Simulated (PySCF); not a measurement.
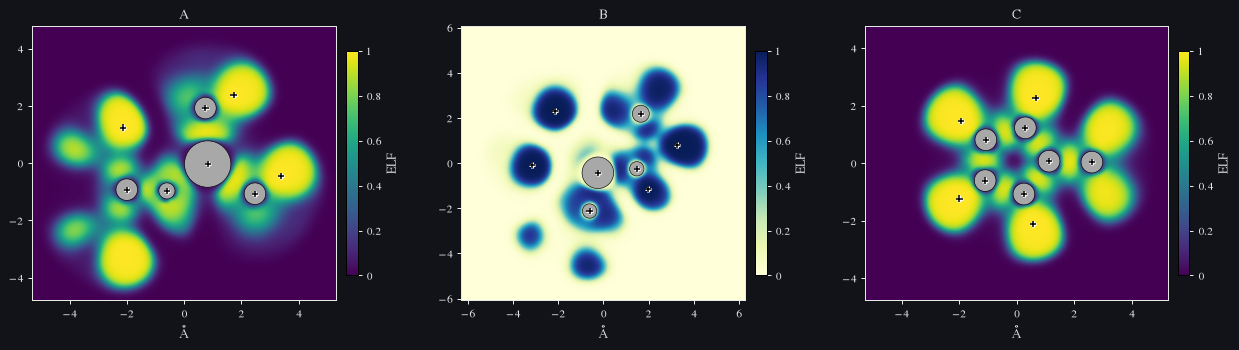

The electron localisation function of 3 systems, each on a plane through atoms (crosses mark nuclei in the plane; grey discs cover the cores).

All numbers below come from CAM-B3LYP/def2-SVPD, SCF density, gas phase, scalar-relativistic core potentials on the heavy atoms (PySCF 2.14.0).

System 1: C9H25N3Si (SiH(NHiPr)3), the plane of atoms Si1, N15 and H19. Geometry: PBE0-D3(BJ)/def2-SVP.

```yaml
atoms:
  - { symbol: Si, position_ang: [-0.0056, -0.0069, -0.4231] }
  - { symbol: H, position_ang: [-0.0105, -0.0094, 1.0818] }
  - { symbol: N, position_ang: [1.6157, -0.0184, -1.0367] }
  - { symbol: C, position_ang: [2.8052, 0.5679, -0.4435] }
  - { symbol: C, position_ang: [3.3971, -0.3064, 0.6621] }
  - { symbol: C, position_ang: [2.5198, 1.9767, 0.0610] }
  - { symbol: H, position_ang: [1.8092, -0.8185, -1.6294] }
  - { symbol: H, position_ang: [3.5660, 0.6580, -1.2418] }
  - { symbol: H, position_ang: [2.6885, -0.3941, 1.5016] }
  - { symbol: H, position_ang: [4.3403, 0.1097, 1.0516] }
  - { symbol: H, position_ang: [3.6018, -1.3217, 0.2884] }
  - { symbol: H, position_ang: [1.7608, 1.9657, 0.8603] }
  - { symbol: H, position_ang: [3.4299, 2.4371, 0.4744] }
  - { symbol: H, position_ang: [2.1454, 2.6176, -0.7508] }
  - { symbol: N, position_ang: [-0.8024, 1.4038, -1.0396] }
  - { symbol: C, position_ang: [-1.8931, 2.1526, -0.4405] }
  - { symbol: C, position_ang: [-1.4099, 3.1272, 0.6336] }
  - { symbol: C, position_ang: [-2.9581, 1.2114, 0.1082] }
  - { symbol: H, position_ang: [-0.2088, 1.9619, -1.6439] }
  - { symbol: H, position_ang: [-2.3704, 2.7484, -1.2416] }
  - { symbol: H, position_ang: [-0.9591, 2.5767, 1.4753] }
  - { symbol: H, position_ang: [-2.2351, 3.7421, 1.0287] }
  - { symbol: H, position_ang: [-0.6436, 3.8061, 0.2283] }
  - { symbol: H, position_ang: [-2.5528, 0.5820, 0.9173] }
  - { symbol: H, position_ang: [-3.8062, 1.7781, 0.5215] }
  - { symbol: H, position_ang: [-3.3374, 0.5440, -0.6796] }
  - { symbol: N, position_ang: [-0.8243, -1.4031, -1.0443] }
  - { symbol: C, position_ang: [-0.9196, -2.7271, -0.4544] }
  - { symbol: C, position_ang: [-1.9947, -2.8069, 0.6294] }
  - { symbol: C, position_ang: [0.4338, -3.1817, 0.0776] }
  - { symbol: H, position_ang: [-1.6003, -1.1701, -1.6545] }
  - { symbol: H, position_ang: [-1.2039, -3.4319, -1.2585] }
  - { symbol: H, position_ang: [-1.7354, -2.1507, 1.4761] }
  - { symbol: H, position_ang: [-2.1120, -3.8332, 1.0132] }
  - { symbol: H, position_ang: [-2.9686, -2.4765, 0.2363] }
  - { symbol: H, position_ang: [0.7859, -2.5186, 0.8848] }
  - { symbol: H, position_ang: [0.3704, -4.1998, 0.4900] }
  - { symbol: H, position_ang: [1.1923, -3.1767, -0.7189] }
```

System 2: C6H15AlO, the plane of atoms C2, Al1 and O10. Geometry: PBE0-D3(BJ)/def2-SVP.

```
atom    x (Å)    y (Å)    z (Å)
  Al   0.6754   1.3096   0.8139
   C   2.5224   0.6833   0.9862
   H   3.1191   1.3247   1.6546
   H   3.0275   0.6734   0.0048
   H   2.5740  -0.3479   1.3739
   C   0.0369   3.0408   1.4456
   H  -0.8710   2.9286   2.0614
   H  -0.2440   3.6840   0.5940
   H   0.7868   3.5862   2.0401
   O  -0.5129   0.3476   0.0595
   C  -0.7573  -0.8661  -0.5985
   C   0.5078  -1.3582  -1.3020
   C  -1.2179  -1.8908   0.4374
   C  -1.8628  -0.6165  -1.6229
   H   0.3243  -2.2971  -1.8460
   H   0.8572  -0.6067  -2.0277
   H   1.3152  -1.5374  -0.5754
   H  -0.4258  -2.0623   1.1833
   H  -1.4649  -2.8566  -0.0295
   H  -2.1094  -1.5175   0.9631
   H  -1.5358   0.1409  -2.3512
   H  -2.7630  -0.2362  -1.1180
   H  -2.1245  -1.5360  -2.1685
```

System 3: C8H10O2OsSi (Os(C5H4Me)(CO)2(SiH3)), the plane of atoms C5, C6 and H13. Geometry: PBE0-D3(BJ)/def2-SVP; core potentials replace the inner electrons of Os.

| atom | x (Å) | y (Å) | z (Å) |
| --- | --- | --- | --- |
| Os | -0.2491 | 0.1327 | -0.6435 |
| C | 0.6107 | 0.6268 | 1.4361 |
| C | 1.7871 | 1.5050 | 1.7067 |
| C | -0.7555 | 1.0236 | 1.4063 |
| C | -1.5690 | -0.1415 | 1.2012 |
| C | -0.7001 | -1.2640 | 1.1097 |
| C | 0.6421 | -0.7985 | 1.2379 |
| H | 2.6808 | 1.1524 | 1.1739 |
| H | 2.0188 | 1.5107 | 2.7840 |
| H | 1.5889 | 2.5397 | 1.3960 |
| H | -1.1201 | 2.0418 | 1.5349 |
| H | -2.6558 | -0.1690 | 1.1511 |
| H | -1.0069 | -2.2987 | 0.9616 |
| H | 1.5364 | -1.4198 | 1.2270 |
| C | 1.2459 | 0.4616 | -1.7229 |
| O | 2.1999 | 0.6600 | -2.3361 |
| C | -1.3336 | 1.1321 | -1.8029 |
| O | -2.0213 | 1.7632 | -2.4760 |
| Si | -0.6850 | -1.7701 | -2.0860 |
| H | -2.0602 | -2.3329 | -1.8539 |
| H | 0.2695 | -2.8979 | -1.8032 |
| H | -0.5876 | -1.5023 | -3.5586 |

Question: Which map belongs to which system?

Answer: Panel A is system 2, C6H15AlO: the plane holds Al, C, H and O. C–O (1.40 Å): the ELF peaks at about 0.90 between the atoms (a shared but strongly polarised pair). Panel B is system 1, C9H25N3Si: the plane holds Si, N, C and H. Si–N (1.73 Å): the ELF peaks at about 0.90 between the atoms: a shared but strongly polarised pair. Panel C is system 3, C8H10O2OsSi: the plane holds C and H. C–C (1.42 Å): the ELF peaks at about 0.95 between the atoms; localised, covalent bonding.

Run times: 3 timed runs behind this (TDDFT CAM-B3LYP/def2-SVPD; inputs of 22 to 38 atoms) needed 79 s to 4.5 min of wall time each, on 2 threads of AMD EPYC 7R43 or Intel Xeon Platinum 8375C. The hosts were shared with other jobs.
